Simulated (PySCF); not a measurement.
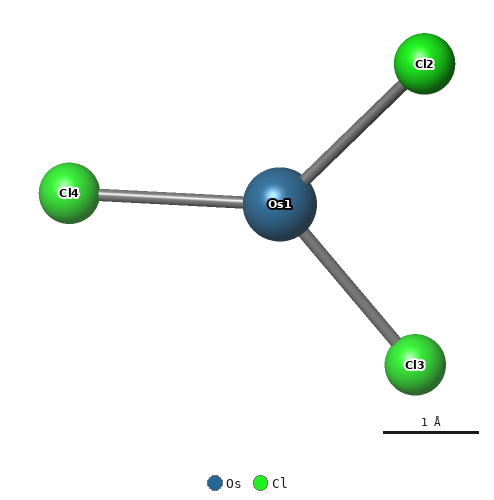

Fig. 1: The input geometry (ball-and-stick view, seen at a tilt; atoms are numbered from 1 in the order of the input). Sticks mark near contacts.

Single-point calculation of OsCl3

System: OsCl3, multiplicity 4.
Method: UKS-pw6b95/sbkjc (PySCF 2.14.0).

The run did not end well.

**Input**
```python
from pyscf import gto, dft

mol = gto.M(
    atom='Os -0.1251 0 0.0236; Cl 0.3817 0 2.1961; Cl 1.9794 0 -0.7064; Cl -2.0657 0 -1.0959',
    basis='sbkjc',
    ecp={'Os': 'sbkjc', 'Cl': 'sbkjc'},
    charge=0,
    spin=3,
    verbose=3,
)
mf = dft.UKS(mol, xc='pw6b95')
mf.level_shift = 0.3
mf = mf.newton()
mf.kernel()
mf.mulliken_pop()
mf.dip_moment()
print('orbital energies (hartree):', [e[max(0, n-3):n+3].round(4) for e, n in zip(mf.mo_energy, mol.nelec)])
```

Launch command:
```bash
OMP_NUM_THREADS=1 python input.py
```

**Log**
```
WARN: HOMO 0.131093523199142 >= LUMO 0.113920237611775
```

**Outcome**

```json
{"quantity": "outcome", "value": "stopped at the time limit"}
{"quantity": "hardware", "value": "1 CPU thread, shared host"}
{"quantity": "wall time", "value": "45 s"}
```

The run was cut off by its time limit, so the output is incomplete.

Hardware used: one thread of Arm Neoverse N1. The machine was shared with other jobs.
